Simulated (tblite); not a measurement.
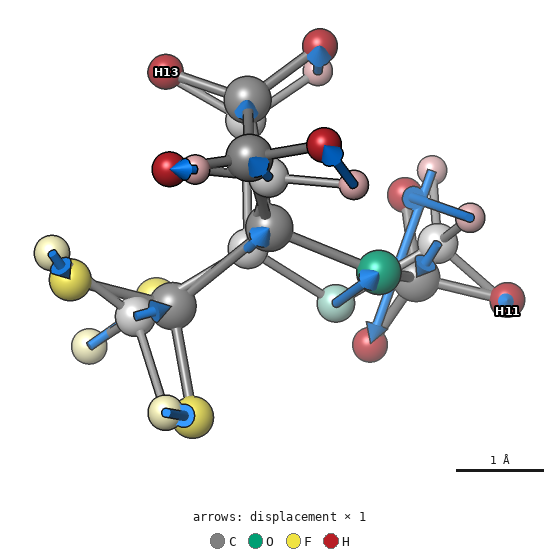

A relaxation of C₅H₇F₃O. The starting structure is drawn faded, the final one solid; blue arrows show the displacements, at their true length. The two geometries are superimposed by the best rigid fit.

Style: ball-and-stick. Shown at a tilt.

These are results of GFN2-xTB geometry optimisation, gas phase in tblite, not measurements. 

> Atoms of which element are displaced furthest, and by how much?

Hydrogen: up to 2.15 Å, against 1.08 Å for oxygen.

> What happened in the run?

Over 181 geometry steps the energy falls by 19.8 kcal/mol. The largest move after the best rigid fit is that of an H atom, 2.15 Å. Largest moves by element: H 2.15 Å, O 1.08 Å, F 1.00 Å, C 0.57 Å. Among the contacts that change: C–F 1.401 → 1.337 Å, C–H 1.132 → 1.078 Å, C–O 1.379 → 1.419 Å, C–O 1.352 → 1.385 Å. Among the angles between lasting bonds that change: C–C–C 108.7° → 118.2°, C–C–F 104.7° → 112.6°, F–C–F 112.7° → 106.2°. Groups turn about C–O by about 105°, C–C by about 25°.

Time and hardware: the GFN2-xTB geometry optimisation behind this (16 atoms in its input) took 0.87 s on one thread of Arm Neoverse V2, with a peak memory of 0.18 GiB. The host was shared, so the time is rough.
